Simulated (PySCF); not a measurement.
**NMR shielding calculation, with input and output: C3H2BNO2**

- system: C3H2BNO2
- method: GIAO B3LYP/pcSseg-1 NMR shielding, non-relativistic, gas phase (PySCF 2.14.0)

The geometry comes from this level: GFN2-xTB. It belongs to a series of runs on one base structure; here: B3LYP/pcSseg-1; aux def2-universal-jkfit. Figures and captions count atoms from 1; the log counts them from 0 in places.

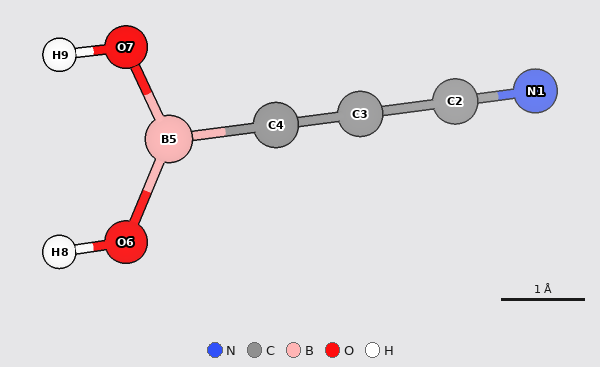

Figure 1. The structure (ball-and-stick view, seen at a tilt; atoms are numbered from 1 in the order of the input). Bond lengths as drawn: B–C 1.54 Å, B–O 1.35 Å, C–C 1.21 to 1.36 Å, C–N 1.15 Å and H–O 0.96 Å.

Key numbers:

```tsv
quantity	value
outcome	converged
total energy	−345.587455 hartree
HOMO	−8.35 eV
LUMO	−2.17 eV
dipole moment	6.96 D
isotropic shielding, N	−44.0 ppm
isotropic shielding, C	72.3 to 104.6 ppm
isotropic shielding, B	80.5 ppm
isotropic shielding, O	205.6 to 205.7 ppm
isotropic shielding, H	28.0 ppm
hardware	1 CPU thread, shared host
wall time	43 s
peak memory	0.54 GiB
```

Settings noted for this run: B3LYP/pcSseg-1; aux def2-universal-jkfit.

Input:
```
{"job": {"kind": "nmr", "xc": "B3LYP", "basis": "pcSseg-1", "pop": true, "scf": {"aux": "def2-universal-jkfit"}}, "charge": 0, "multiplicity": 1}
N      4.129150    -0.574078    -0.678780
C      3.007129    -0.405043    -0.495723
C      1.676250    -0.204239    -0.278411
C      0.493604    -0.026396    -0.083975
B     -1.004767     0.199818     0.162019
O     -1.865566    -0.413163    -0.678715
O     -1.344081     0.994337     1.199885
H     -2.802726    -0.279410    -0.536480
H     -2.275432     1.141408     1.365001
```

The first line tells a small driver script what to run in PySCF; the rest is the geometry in Å.

Command:
```bash
OMP_NUM_THREADS=1 python <driver script> task.json out
```

What the program printed:
```
final grid: 88984 points
cycle   1  E = -345.4090383180  dE =  1.204e+00  |g| = 9.946e-01  |ddm| = 3.273e+00
cycle   2  E = -345.0937548629  dE =  3.153e-01  |g| = 1.620e+00  |ddm| = 2.022e+00
cycle   3  E = -345.5624567209  dE = -4.687e-01  |g| = 3.327e-01  |ddm| = 1.438e+00
cycle   4  E = -345.5850472264  dE = -2.259e-02  |g| = 1.065e-01  |ddm| = 3.415e-01
cycle   5  E = -345.5873225492  dE = -2.275e-03  |g| = 2.300e-02  |ddm| = 1.105e-01
cycle   6  E = -345.5873848393  dE = -6.229e-05  |g| = 1.662e-02  |ddm| = 2.659e-02
cycle   7  E = -345.5874508206  dE = -6.598e-05  |g| = 3.843e-03  |ddm| = 1.327e-02
cycle   8  E = -345.5874550753  dE = -4.255e-06  |g| = 7.138e-04  |ddm| = 3.420e-03
cycle   9  E = -345.5874551909  dE = -1.157e-07  |g| = 1.078e-04  |ddm| = 7.696e-04
cycle  10  E = -345.5874551937  dE = -2.747e-09  |g| = 2.292e-05  |ddm| = 1.235e-04
cycle  11  E = -345.5874551938  dE = -1.424e-10  |g| = 7.007e-06  |ddm| = 3.912e-05
converged SCF energy = -345.5874551938

GIAO shielding tensors (ppm)
atom      isotropic    diamagn.    paramagn.     s11        s22        s33       span
  0 N      -43.991     343.328    -387.319   -238.172   -217.597    323.796    561.968
  1 C       72.299     265.757    -193.458    -36.020    -35.820    288.737    324.757
  2 C      104.596     247.928    -143.332     22.333     30.658    260.796    238.462
  3 C       94.682     257.862    -163.180     -9.995      0.473    293.569    303.564
  4 B       80.543     194.485    -113.942     61.144     87.483     93.002     31.858
  5 O      205.658     385.653    -179.995    103.214    250.357    263.402    160.187
  6 O      205.580     385.502    -179.922    103.060    250.318    263.363    160.303
  7 H       28.027      29.942      -1.915     22.757     23.543     37.781     15.024
  8 H       28.030      29.905      -1.876     22.760     23.549     37.780     15.020
```

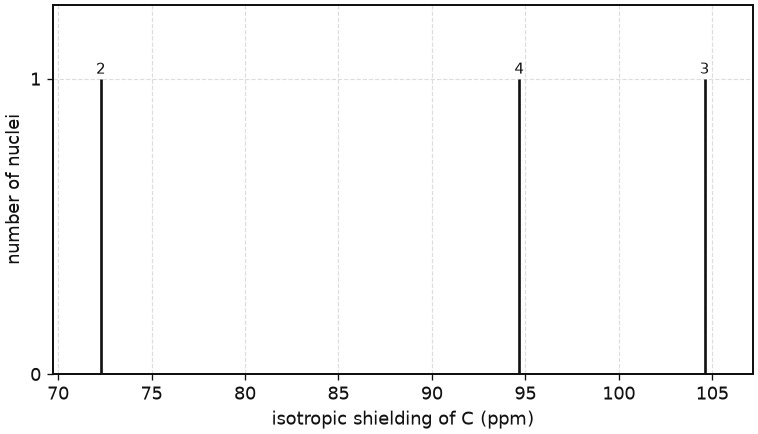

Figure 2. Isotropic shieldings of the carbon nuclei in this fixed geometry, labelled by atom number; shielding grows to the right, so chemical shift grows to the left. The least shielded is C2 (72.3 ppm), the most shielded C3 (104.6 ppm).

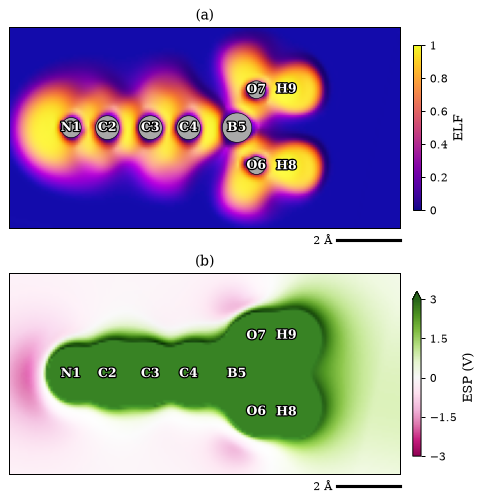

Figure 3. (a) electron localisation function; (b) molecular electrostatic potential on the molecular plane. Grey discs, where drawn, cover atomic cores. The plane passes through N, C, B, O and H nuclei. C–N (1.15 Å): the ELF peaks at about 0.85 between the atoms; a multiple bond by its length, whose ELF region spreads away from the axis. C–C (1.21 Å): the ELF peaks at about 0.90 between the atoms; a double or triple bond. O–H (0.96 Å): the ELF climbs to about 1 towards the hydrogen, as it does in any bond to H; a covalent bond by its length.

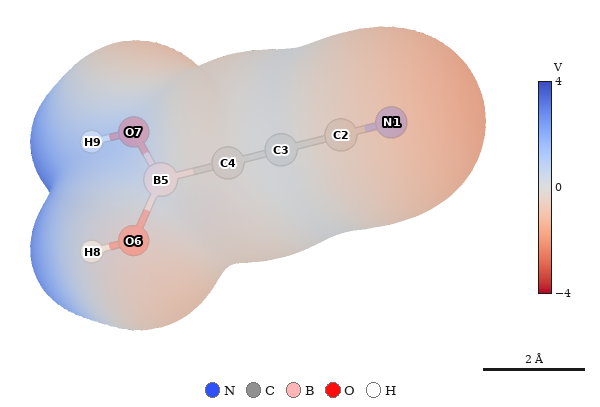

Figure 4. The electrostatic potential painted on the density surface at 0.001 e/bohr³, seen at a tilt; the colour scale runs from red (negative) to blue (positive). Its dipole moment is 6.96 D.
